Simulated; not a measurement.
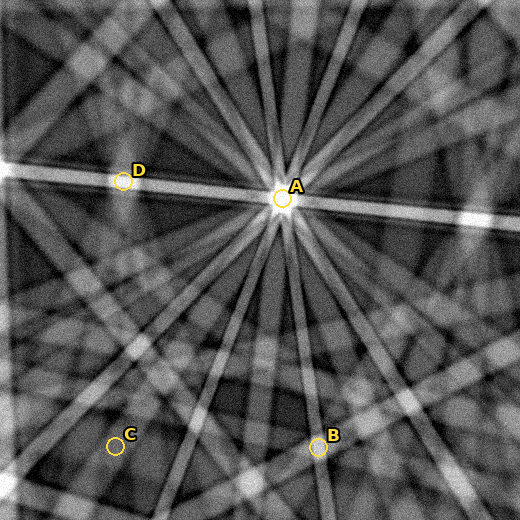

Simulated Kikuchi (electron backscatter) pattern at 15 kV: kinematic bands of width 2θ(Bragg) in gnomonic projection, seen from the camera side; the frame spans ±37° from its centre. Crystal: AcSb, space group Cmcm (No. 63), a = 4.47 Å, b = 12.73 Å, c = 5.17 Å. Structure: the end point of a relaxation at fixed volume with DFT PBE, scalar-relativistic, plane waves, PAW; the starting structure was generated, so it need not be a known form of this composition.

Pole A is [101] and pole B is [3-12].

**Index the poles C and D.**

C is [1-13], 44.5° from A and 28.6° from B. D is [103], 24.8° from A and 49.9° from B.

**Which band joins A and B, and how wide is it?**

It comes from the planes common to both zones. The strongest order is 1 1 -1 with d = 3.267 Å, so the band is 2θ = 1.7° wide (λ = 0.0994 Å).

The PBE fixed-volume relaxation behind this (4 atoms in its input) needed 1.8 min on 2 threads (processor not recorded). The program was a development build.
